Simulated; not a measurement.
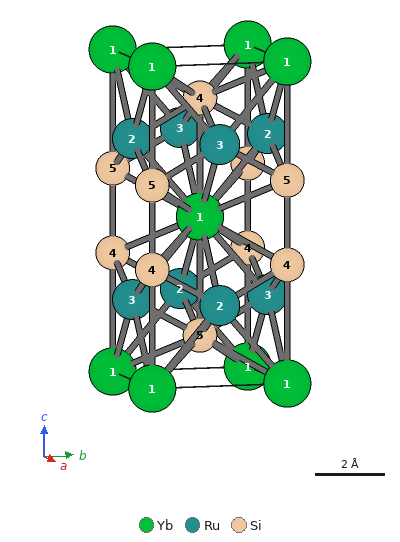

**Figure 1.** The input geometry (ball-and-stick view of the cell 2 times as large as that of the calculation, set on its symmetry axes, seen slightly off an axis; atoms are numbered from 1 in the order of the input). An atom can appear more than once, as a periodic image.

**Single-point calculation, with input and output: YbRu2Si2 (part 1 of 2)**

System: YbRu2Si2 (I4/mmm, 5 atoms in the cell).
Method: DFT PBEsol, spin-orbit coupling, plane waves, PAW.

It belongs to a series of runs on one base structure; here: spin-orbit coupling: bands, spin texture, Fermi surface. Figures and captions count atoms from 1; the log counts them from 0 in places.

### The input
```yaml
crystal:
  lattice:
    - [-2.0628940708, 2.0628940708, 4.7584532909]
    - [2.0628940708, -2.0628940708, 4.7584532909]
    - [2.0628940708, 2.0628940708, -4.7584532909]
  atoms:
    - { symbol: Yb, position: [0.0, 0.0, 0.0] }
    - { symbol: Ru, position: [0.75, 0.25, 0.5] }
    - { symbol: Ru, position: [0.25, 0.75, 0.5] }
    - { symbol: Si, position: [0.3688255389, 0.3688255389, 0.0] }
    - { symbol: Si, position: [0.6311744611, 0.6311744611, 0.0] }
basis:
  ecutwfc: 420
  ecutrho_ratio: 4
kpoints:
  mp_grid: { grid: [8, 8, 8] }
  band_path:
    path:
      - [[0.0, 0.0, 0.0], [0.0, 0.0, 0.5], [0.25, 0.25, 0.25], [0.0, 0.5, 0.0], [0.0, 0.0, 0.0], [0.5, 0.5, -0.5], [0.29698533, 0.70301467, -0.29698533]]
      - [[-0.29698533, 0.29698533, 0.29698533], [0.0, 0.0, 0.0]]
      - [[0.0, 0.0, 0.5], [-0.09397065, 0.09397065, 0.5]]
      - [[0.5, 0.5, -0.09397065], [0.5, 0.5, -0.5]]
    npoints: 10
hamiltonian:
  xc: pbesol
scf:
  occupations: { method: gaussian, width: 0.05 }
output:
  forces: true
  stress: true
  eigenvalues: true
  populations: true
  hubbard: { sites: [{ species: Yb, l: f }] }
  eigenstates:
    nscf_kmesh: { grid: [12, 12, 12] }
    de_dk: true
    e_range: [-2.5, 2.5]
  write_density: true
  write_potential: true
  elf: true
  volumetric_format: npy
magnetization:
  noncollinear: true
  spin_orbit: true
```

Hardware: 8 threads of Intel Xeon (Sapphire Rapids), 32 GiB of memory available, shared host.

Run as:
```bash
dft run input.yaml --threads 8 --pin off --max-ram 15360MiB --backend cpu --events-out ev --progress --plain --runs-dir out
```

### What the program printed
```
Yb: projections on atomic orbitals take those of the free atom [Kr 4d10] 4f14 5s2 5p6 5d0 6s2, of charge +0.00 (hamiltonian.pseudopotentials.projection_atoms); the dataset's partial waves leave at most 1.3e-4 of an orbital's norm unspanned inside its sphere
Engine: dft, x86_64-unknown-linux-gnu
Pseudopotentials: kind: paw_fr
Pseudopotential: Yb, paw_fr, valence charge 24, recommended cutoff 420 eV (normal), Yb.paw#standard-fr
Pseudopotential: Ru, paw_fr, valence charge 16, recommended cutoff 420 eV (normal), Ru.paw#standard-fr
Pseudopotential: Si, paw_fr, valence charge 4, recommended cutoff 420 eV (normal), Si.paw#standard-fr
Functional definition: PBEsol
  exchange = pbesol_x
  correlation = pbesol_c
non-collinear run that drives no moment, with spin-orbit: no starting moment large enough to seed its density (crystal.atoms[].spin), no starting occupations that ask for one, no magnetisation constraint and no magnetic field, so the semilocal B_xc is pinned to zero
Crystal: 5 atoms, lattice volume = 80.999 Å³
Basis set: ecut = 420 eV, 1603 PW (Γ), exchange–correlation on 80×80×80 points (8 copies of the dense FFT grid, shifted against one another)
Bands: 78, of which v1, the nominal top of the filled ones, is band 64 counted from 1 (63 counted from 0)
Symmetry: 16 space group operations + 16 with time reversal
Magnetic group: BNS 139.532 (UNI 1192), of the structure as read, at distance tolerance 4.3e-5 Å
k-points: 59 of 512
Projection manifold: j_resolved (fully-relativistic pseudo-atomic orbitals)
Non-local potential: Yb, projectors of the file, l = 0: 3, l = 1: 4, l = 2: 4, l = 3: 6
Non-local potential: Ru, projectors of the file, l = 0: 3, l = 1: 4, l = 2: 4, l = 3: 2
Non-local potential: Si, projectors of the file, l = 0: 2, l = 1: 4, l = 2: 4
PAW form: soft (Blöchl's): semilocal exchange-correlation on the pseudo side does not see the compensation charge
PAW frozen core: Yb, regenerated for the run's functional, and the local potential with it (the file was generated under x = pbe(κ = 0.804, μ = 0.2195149727645171), c = pbe(β = 0.06672455060314922))
PAW frozen core: Ru, regenerated for the run's functional, and the local potential with it (the file was generated under x = pbe(κ = 0.804, μ = 0.2195149727645171), c = pbe(β = 0.06672455060314922))
PAW frozen core: Si, regenerated for the run's functional, and the local potential with it (the file was generated under x = pbe(κ = 0.804, μ = 0.2195149727645171), c = pbe(β = 0.06672455060314922))
PAW one-centre angular grid: Yb, 590 points (default); XC on 64 Gauss nodes
PAW one-centre angular grid: Ru, 590 points (default); XC on 64 Gauss nodes
PAW one-centre angular grid: Si, 110 points (default); XC on 64 Gauss nodes
Initial density: superposition of atomic densities (chi_scale 0.1, normalization cell, long waves kept (reshape's long-wave potential 0.01 eV rms))
Initial wavefunctions: pseudopotential atomic-orbital guess
Functional: x = pbesol(κ = 0.804, μ = 0.12345679012345678), c = pbesol(β = 0.046)
SCF iter   1: F=—  HF=-26578.243011 eV  |F-HF|=—  |Δ(HF+E_count)|=         —  Δρ=1.76e-1  dr2=2.54e1  dr2_m=0.00e0 (ungated)  ethr=3.10e-3  |M|=0.00e0 ∫|m|=0.00e0 μB  |m|>n=0.0e0 m-floor=0.0e0 τ_xc=0.0e0  β_m=0.30  ⟨swp⟩=7.1  Hψ=11986  notcnv=0  defer=52
preconditioner: auto → Kerker (q_TF=auto, 2.623 Å⁻¹)  [metal: Δε(μ)=0.008 eV  Ē_g=7.363 eV  σ=0.050 eV  W_gap=0.09  n_scr=30 (ndim 8)  ℏωp=27.4 eV  f_vac=0.000  D(μ)=28.63/eV (n_scr^D=696)]
spin=Noncollinear: Kerker preconditioning applied to the charge; magnetization (m_x, m_y, m_z) channels mix plain (no charge-response kernel on spin).
SCF iter   2: F=—  HF=-26581.322098 eV  |F-HF|=—  |Δ(HF+E_count)|=    3.08e0  Δρ=1.39e-1  dr2=1.46e1  dr2_m=0.00e0 (ungated)  ethr=3.10e-3  |M|=0.00e0 ∫|m|=0.00e0 μB  |m|>n=0.0e0 m-floor=0.0e0 τ_xc=0.0e0  β_m=0.24  ⟨swp⟩=3.7  Hψ=6083  notcnv=0  defer=394
SCF iter   3: F=—  HF=-26576.434146 eV  |F-HF|=—  |Δ(HF+E_count)|=    4.89e0  Δρ=9.04e-2  dr2=6.28e0  dr2_m=0.00e0 (ungated)  ethr=3.10e-3  |M|=0.00e0 ∫|m|=0.00e0 μB  |m|>n=0.0e0 m-floor=0.0e0 τ_xc=0.0e0  β_m=0.47  ⟨swp⟩=4.9  Hψ=5954  notcnv=0  defer=422
SCF iter   4: F=—  HF=-26577.296994 eV  |F-HF|=—  |Δ(HF+E_count)|=   8.63e-1  Δρ=2.66e-1  dr2=6.12e1  dr2_m=0.00e0 (ungated)  ethr=3.10e-3  |M|=0.00e0 ∫|m|=0.00e0 μB  |m|>n=0.0e0 m-floor=0.0e0 τ_xc=0.0e0  β_m=0.43  ⟨swp⟩=4.9  Hψ=4650  notcnv=0  defer=428  recentre
SCF iter   5: F=—  HF=-26575.746851 eV  |F-HF|=—  |Δ(HF+E_count)|=    1.55e0  Δρ=1.22e-1  dr2=1.41e1  dr2_m=0.00e0 (ungated)  ethr=3.10e-3  |M|=0.00e0 ∫|m|=0.00e0 μB  |m|>n=0.0e0 m-floor=0.0e0 τ_xc=0.0e0  β_m=0.44  ⟨swp⟩=2.9  Hψ=3139  notcnv=0  defer=368
SCF iter   6: F=—  HF=-26575.554612 eV  |F-HF|=—  |Δ(HF+E_count)|=   1.92e-1  Δρ=6.27e-2  dr2=2.96e0  dr2_m=0.00e0 (ungated)  ethr=3.10e-3  |M|=0.00e0 ∫|m|=0.00e0 μB  |m|>n=0.0e0 m-floor=0.0e0 τ_xc=0.0e0  β_m=0.72  ⟨swp⟩=2.7  Hψ=3796  notcnv=0  defer=406
SCF iter   7: F=—  HF=-26575.639040 eV  |F-HF|=—  |Δ(HF+E_count)|=   8.44e-2  Δρ=6.45e-2  dr2=3.33e0  dr2_m=0.00e0 (ungated)  ethr=3.10e-3  |M|=0.00e0 ∫|m|=0.00e0 μB  |m|>n=0.0e0 m-floor=0.0e0 τ_xc=0.0e0  β_m=0.86  ⟨swp⟩=1.2  Hψ=2698  notcnv=0  defer=406
SCF iter   8: F=—  HF=-26575.649320 eV  |F-HF|=—  |Δ(HF+E_count)|=   1.03e-2  Δρ=6.23e-2  dr2=3.20e0  dr2_m=0.00e0 (ungated)  ethr=3.10e-3  |M|=0.00e0 ∫|m|=0.00e0 μB  |m|>n=0.0e0 m-floor=0.0e0 τ_xc=0.0e0  β_m=0.93  ⟨swp⟩=1.2  Hψ=2108  notcnv=0  defer=406
SCF iter   9: F=—  HF=-26575.545948 eV  |F-HF|=—  |Δ(HF+E_count)|=   1.03e-1  Δρ=5.61e-2  dr2=2.65e0  dr2_m=0.00e0 (ungated)  ethr=3.10e-3  |M|=0.00e0 ∫|m|=0.00e0 μB  |m|>n=0.0e0 m-floor=0.0e0 τ_xc=0.0e0  β_m=0.30  ⟨swp⟩=1.2  Hψ=2104  notcnv=0  defer=406
SCF iter  10: F=—  HF=-26575.354964 eV  |F-HF|=—  |Δ(HF+E_count)|=   1.91e-1  Δρ=3.60e-2  dr2=1.10e0  dr2_m=0.00e0 (ungated)  ethr=3.10e-3  |M|=0.00e0 ∫|m|=0.00e0 μB  |m|>n=0.0e0 m-floor=0.0e0 τ_xc=0.0e0  β_m=0.31  ⟨swp⟩=1.5  Hψ=2790  notcnv=0  defer=406
SCF iter  11: F=—  HF=-26575.335912 eV  |F-HF|=—  |Δ(HF+E_count)|=   1.91e-2  Δρ=4.60e-2  dr2=1.78e0  dr2_m=0.00e0 (ungated)  ethr=1.71e-3  |M|=0.00e0 ∫|m|=0.00e0 μB  |m|>n=0.0e0 m-floor=0.0e0 τ_xc=0.0e0  β_m=0.19  ⟨swp⟩=2.5  Hψ=2496  notcnv=0  defer=422
SCF iter  12: F=—  HF=-26575.302334 eV  |F-HF|=—  |Δ(HF+E_count)|=   3.36e-2  Δρ=8.56e-3  dr2=6.57e-2  dr2_m=0.00e0 (ungated)  ethr=1.71e-3  |M|=0.00e0 ∫|m|=0.00e0 μB  |m|>n=0.0e0 m-floor=0.0e0 τ_xc=0.0e0  β_m=0.18  ⟨swp⟩=1.3  Hψ=2684  notcnv=0  defer=414
SCF iter  13: F=—  HF=-26575.306472 eV  |F-HF|=—  |Δ(HF+E_count)|=   4.14e-3  Δρ=1.55e-2  dr2=2.10e-1  dr2_m=0.00e0 (ungated)  ethr=1.03e-4  |M|=0.00e0 ∫|m|=0.00e0 μB  |m|>n=0.0e0 m-floor=0.0e0 τ_xc=0.0e0  β_m=0.18  ⟨swp⟩=1.4  Hψ=2196  notcnv=0  defer=414
SCF iter  14: F=—  HF=-26575.299284 eV  |F-HF|=—  |Δ(HF+E_count)|=   7.19e-3  Δρ=3.13e-3  dr2=7.91e-3  dr2_m=0.00e0 (ungated)  ethr=1.03e-4  |M|=0.00e0 ∫|m|=0.00e0 μB  |m|>n=0.0e0 m-floor=0.0e0 τ_xc=0.0e0  β_m=0.13  ⟨swp⟩=1.4  Hψ=2122  notcnv=0  defer=414
SCF iter  15: F=—  HF=-26575.299885 eV  |F-HF|=—  |Δ(HF+E_count)|=   6.02e-4  Δρ=4.08e-3  dr2=1.52e-2  dr2_m=0.00e0 (ungated)  ethr=1.24e-5  |M|=0.00e0 ∫|m|=0.00e0 μB  |m|>n=0.0e0 m-floor=0.0e0 τ_xc=0.0e0  β_m=0.56  ⟨swp⟩=1.6  Hψ=2294  notcnv=0  defer=414  recentre
SCF iter  16: F=—  HF=-26575.300922 eV  |F-HF|=—  |Δ(HF+E_count)|=   1.04e-3  Δρ=7.11e-3  dr2=4.26e-2  dr2_m=0.00e0 (ungated)  ethr=1.24e-5  |M|=0.00e0 ∫|m|=0.00e0 μB  |m|>n=0.0e0 m-floor=0.0e0 τ_xc=0.0e0  β_m=0.30  ⟨swp⟩=1.2  Hψ=2107  notcnv=0  defer=414
SCF iter  17: F=—  HF=-26575.300961 eV  |F-HF|=—  |Δ(HF+E_count)|=   3.91e-5  Δρ=6.61e-3  dr2=3.55e-2  dr2_m=0.00e0 (ungated)  ethr=1.24e-5  |M|=0.00e0 ∫|m|=0.00e0 μB  |m|>n=0.0e0 m-floor=0.0e0 τ_xc=0.0e0  β_m=0.19  ⟨swp⟩=1.1  Hψ=2098  notcnv=0  defer=414
SCF iter  18: F=—  HF=-26575.300275 eV  |F-HF|=—  |Δ(HF+E_count)|=   6.85e-4  Δρ=4.93e-3  dr2=1.95e-2  dr2_m=0.00e0 (ungated)  ethr=1.24e-5  |M|=0.00e0 ∫|m|=0.00e0 μB  |m|>n=0.0e0 m-floor=0.0e0 τ_xc=0.0e0  β_m=0.13  ⟨swp⟩=1.1  Hψ=2099  notcnv=0  defer=414
SCF iter  19: F=—  HF=-26575.299457 eV  |F-HF|=—  |Δ(HF+E_count)|=   8.18e-4  Δρ=5.40e-4  dr2=1.66e-4  dr2_m=0.00e0 (ungated)  ethr=1.24e-5  |M|=0.00e0 ∫|m|=0.00e0 μB  |m|>n=0.0e0 m-floor=0.0e0 τ_xc=0.0e0  β_m=0.14  ⟨swp⟩=1.1  Hψ=2100  notcnv=0  defer=414
SCF iter  20: F=—  HF=-26575.299327 eV  |F-HF|=—  |Δ(HF+E_count)|=   1.30e-4  Δρ=5.64e-4  dr2=1.14e-4  dr2_m=0.00e0 (ungated)  ethr=2.59e-7  |M|=0.00e0 ∫|m|=0.00e0 μB  |m|>n=0.0e0 m-floor=0.0e0 τ_xc=0.0e0  β_m=0.39  ⟨swp⟩=2.0  Hψ=3963  notcnv=0  defer=414
SCF iter  21: F=—  HF=-26575.299307 eV  |F-HF|=—  |Δ(HF+E_count)|=   2.06e-5  Δρ=8.20e-4  dr2=4.92e-4  dr2_m=0.00e0 (ungated)  ethr=1.78e-7  |M|=0.00e0 ∫|m|=0.00e0 μB  |m|>n=0.0e0 m-floor=0.0e0 τ_xc=0.0e0  β_m=0.50  ⟨swp⟩=2.0  Hψ=2760  notcnv=0  defer=414  recentre
SCF iter  22: F=—  HF=-26575.299286 eV  |F-HF|=—  |Δ(HF+E_count)|=   2.08e-5  Δρ=5.22e-4  dr2=2.15e-4  dr2_m=0.00e0 (ungated)  ethr=1.78e-7  |M|=0.00e0 ∫|m|=0.00e0 μB  |m|>n=0.0e0 m-floor=0.0e0 τ_xc=0.0e0  β_m=0.75  ⟨swp⟩=2.0  Hψ=2760  notcnv=0  defer=414
SCF iter  23: F=—  HF=-26575.299286 eV  |F-HF|=—  |Δ(HF+E_count)|=   2.52e-7  Δρ=5.58e-5  dr2=1.42e-6  dr2_m=0.00e0 (ungated)  ethr=1.78e-7  |M|=0.00e0 ∫|m|=0.00e0 μB  |m|>n=0.0e0 m-floor=0.0e0 τ_xc=0.0e0  β_m=0.69  ⟨swp⟩=1.0  Hψ=2298  notcnv=0  defer=414
SCF iter  24: F=—  HF=-26575.299228 eV  |F-HF|=—  |Δ(HF+E_count)|=   5.78e-5  Δρ=2.34e-5  dr2=2.59e-7  dr2_m=0.00e0 (ungated)  ethr=2.22e-9  |M|=0.00e0 ∫|m|=0.00e0 μB  |m|>n=0.0e0 m-floor=0.0e0 τ_xc=0.0e0  β_m=0.54  ⟨swp⟩=2.0  Hψ=3963  notcnv=0  defer=414
SCF iter  25: F=—  HF=-26575.299228 eV  |F-HF|=—  |Δ(HF+E_count)|=   9.34e-8  Δρ=1.28e-5  dr2=1.80e-7  dr2_m=0.00e0 (ungated)  ethr=4.05e-10  |M|=0.00e0 ∫|m|=0.00e0 μB  |m|>n=0.0e0 m-floor=0.0e0 τ_xc=0.0e0  β_m=0.68  ⟨swp⟩=2.0  Hψ=3416  notcnv=0  defer=414
SCF iter  26: F=—  HF=-26575.299228 eV  |F-HF|=—  |Δ(HF+E_count)|=   9.10e-9  Δρ=6.36e-6  dr2=3.83e-8  dr2_m=0.00e0 (ungated)  ethr=2.81e-10  |M|=0.00e0 ∫|m|=0.00e0 μB  |m|>n=0.0e0 m-floor=0.0e0 τ_xc=0.0e0  β_m=0.84  ⟨swp⟩=1.2  Hψ=2307  notcnv=0  defer=414
SCF iter  27: F=—  HF=-26575.299228 eV  |F-HF|=—  |Δ(HF+E_count)|=   1.28e-9  Δρ=2.07e-6  dr2=3.04e-9  dr2_m=0.00e0 (ungated)  ethr=5.99e-11  |M|=0.00e0 ∫|m|=0.00e0 μB  |m|>n=0.0e0 m-floor=0.0e0 τ_xc=0.0e0  β_m=0.78  ⟨swp⟩=1.8  Hψ=2670  notcnv=0  defer=414
SCF iter  28: F=—  HF=-26575.299228 eV  |F-HF|=—  |Δ(HF+E_count)|=  8.00e-11  Δρ=5.11e-7  dr2=1.91e-10  dr2_m=0.00e0 (ungated)  ethr=4.75e-12  |M|=0.00e0 ∫|m|=0.00e0 μB  |m|>n=0.0e0 m-floor=0.0e0 τ_xc=0.0e0  β_m=0.69  ⟨swp⟩=1.8  Hψ=2649  notcnv=0  defer=414
SCF iter  29: F=—  HF=-26575.299228 eV  |F-HF|=—  |Δ(HF+E_count)|=  2.91e-11  Δρ=1.01e-7  dr2=7.09e-12  dr2_m=0.00e0 (ungated)  ethr=1.00e-12  |M|=0.00e0 ∫|m|=0.00e0 μB  |m|>n=0.0e0 m-floor=0.0e0 τ_xc=0.0e0  β_m=0.85  ⟨swp⟩=14.9  Hψ=17344  notcnv=0
SCF iter  30: F=—  HF=-26575.299228 eV  |F-HF|=—  |Δ(HF+E_count)|=  7.28e-12  Δρ=2.93e-7  dr2=7.34e-11  dr2_m=0.00e0 (ungated)  ethr=1.00e-12  |M|=0.00e0 ∫|m|=0.00e0 μB  |m|>n=0.0e0 m-floor=0.0e0 τ_xc=0.0e0  β_m=0.63  ⟨swp⟩=5.9  Hψ=11095  notcnv=0  recentre
SCF iter  31: F=-26575.299228 eV  HF=-26575.299228 eV  |F-HF|=0.00e0  |Δ(HF+E_count)|=    0.00e0  Δρ=3.14e-8  dr2=7.97e-13  dr2_m=0.00e0 (ungated)  ethr=1.00e-12  |M|=0.00e0 ∫|m|=0.00e0 μB  |m|>n=0.0e0 m-floor=0.0e0 τ_xc=0.0e0  ⟨swp⟩=5.0  Hψ=11121  notcnv=0
SCF 1 converged in 31 iterations: F = -26575.299228 eV  dr2 = 7.97e-13
  greatest PAW one-centre occupation: 0.999 electrons in one spin orbital (limit 2), on the Ru atom at site 2 (counted from 0), in its partial waves of l = 0
```

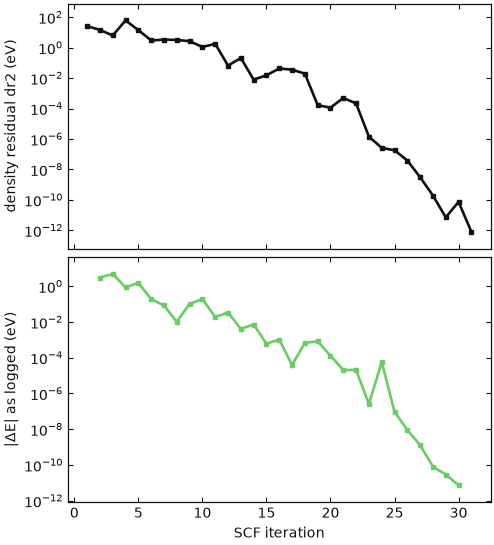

**Figure 2.** Convergence of the self-consistent field: density residual dr2 and size of the energy change against the SCF iteration. The residual falls unevenly and jumps up by a factor of two or more 5 times on the way down.
